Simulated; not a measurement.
Hf (P6_3/mmc, No. 194): a calculation's starting geometry; the starting structure was generated, so it need not be a known form of this composition.

```yaml
crystal:
  lattice:
    - [3.19259, 0.00000, 0.00000]
    - [-1.59630, 2.76486, 0.00000]
    - [0.00000, 0.00000, 10.20685]
  atoms:
    - { symbol: Hf, position: [0.00000, 0.00000, 0.00000] }
    - { symbol: Hf, position: [0.00000, 0.00000, 0.50000] }
    - { symbol: Hf, position: [0.33333, 0.66667, 0.25000] }
    - { symbol: Hf, position: [0.66667, 0.33333, 0.75000] }
```

What will a dark-field STEM-like image along [001] show? Simulated incoherent Z contrast: every atom adds Z^1.7 spread by a probe of 1.12 Å full width; channelling and multiple scattering are left out.

Answer. The columns repeat on a hexagonal net with a repeat of 3.19 Å (plane group p6mm). The brightest columns hold 2 Hf per repeat; in falling brightness follow 1 Hf (about 40 %). Brightness is counted from the darkest point of the image. The shortest distance between visible columns is 1.84 Å in projection. Along the beam the structure repeats every 10.21 Å (by the cell; the image doesn't show it).

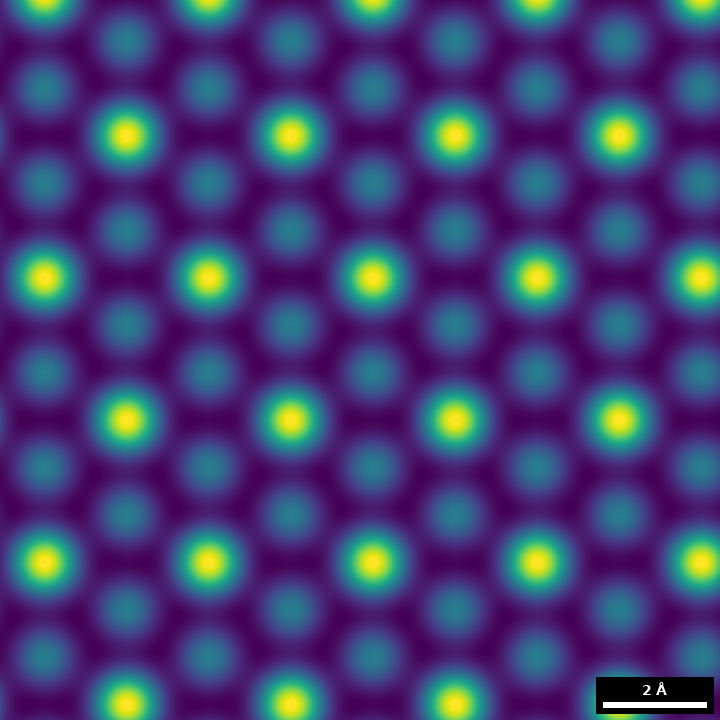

The simulated image.

The calculation behind this (4 atoms in its input) needed 60 s on one thread of Intel Xeon Platinum 8259CL (Skylake/Cascade Lake). Launch command: `dft run input.yaml --threads 1 --pin off --max-ram 3584MiB --backend cpu --events-out ev --progress --plain --runs-dir out`. The host was shared, so the time is rough. The program was a development build.
